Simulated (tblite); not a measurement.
# CH10O2Si3: the cost of one run

Programs: tblite 0.8.0 and PySCF 2.14.0, with density-fitted response routines of our own. Each step states its level of theory. These are calculated values for one molecule, in the gas phase or a continuum, unless marked as measured. Atoms are numbered from 0 throughout.

### Step 1. The molecule as given

16 atoms, charge 0, multiplicity 1; geometry from: force field or distance geometry start.

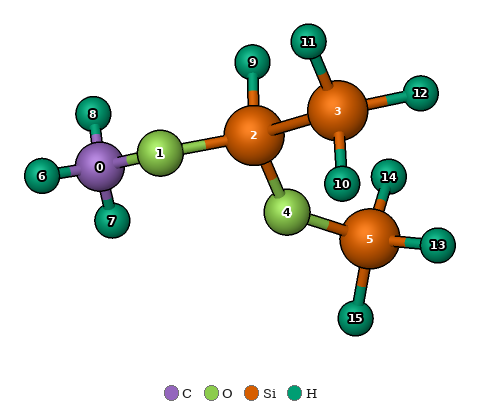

As it starts; carbon purple, oxygen green, silicon orange, hydrogen teal, atoms numbered.

### Step 2. Relaxing the molecule with GFN2-xTB

The job: settings as JSON, then the geometry in Å.

```
{"job": {"kind": "relax", "xc": "GFN2-xTB", "basis": "xTB"}, "charge": 0, "multiplicity": 1}
C      0.608200     1.992100     1.793000
O      1.222500     1.174600     0.815500
Si     0.282900     0.418000    -0.315000
Si     1.593400    -0.778400    -1.826400
O     -0.839100    -0.550100     0.444400
Si    -2.080700    -1.573800     0.038000
H      1.379200     2.420400     2.432700
H     -0.075600     1.421100     2.432100
H      0.069300     2.824000     1.323700
H     -0.467000     1.476800    -1.053100
H      2.338800    -1.871800    -1.123300
H      2.563900     0.098400    -2.511500
H      0.721600    -1.417000    -2.841100
H     -1.532500    -2.695000    -0.768200
H     -3.089900    -0.831000    -0.755800
H     -2.702500    -2.099400     1.289500
```

Started as:

```console
$ OMP_NUM_THREADS=1 python probes_run.py task.json out
```

This one command runs all jobs of the session in turn.

**Question.** How long does this first job take on 1 thread of Arm Neoverse N1, shared host, and how much memory does it need?

About 1.4 s, with a peak of 0.18 GiB.
